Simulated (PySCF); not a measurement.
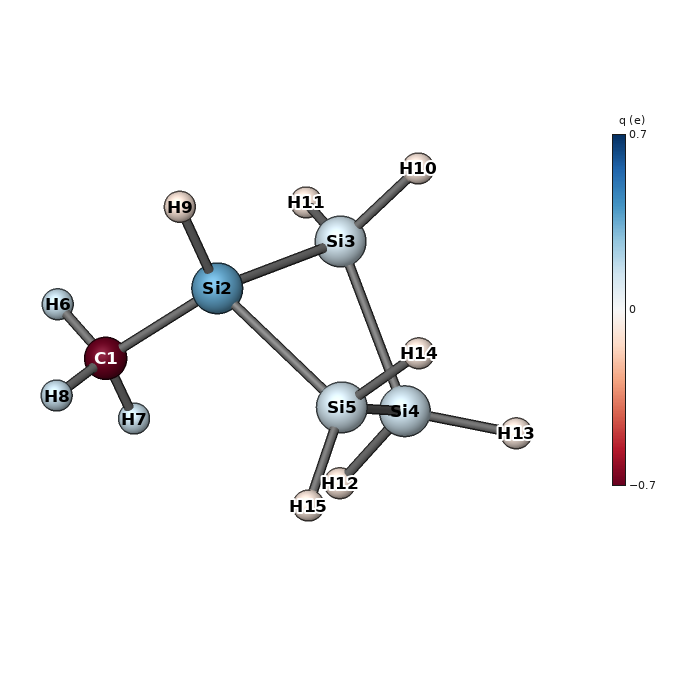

Atoms are coloured by their IAO charges. The computed structure is the end point of a PBE0-D3(BJ)/def2-SVP optimisation. No frequency run is at hand to confirm it as a minimum. Properties computed with PBE0/pcSseg-1 in chloroform (IEF-PCM) (PySCF 2.14.0).

Give the IAO charges atom by atom.

```csv
atom,value (e)
C1,−0.69
Si2,0.36
Si3,0.13
Si4,0.15
Si5,0.13
H6,0.16
H7,0.16
H8,0.16
H9,−0.09
H10,−0.08
H11,−0.08
H12,−0.08
H13,−0.08
H14,−0.08
H15,−0.08
```

Cost: the PBE0/pcSseg-1 NMR shielding run behind this (15 atoms in its input) took 30 s (wall time) on one thread of Arm Neoverse N1, with a peak memory of 0.83 GiB. The host was shared with other jobs, which can slow a run.
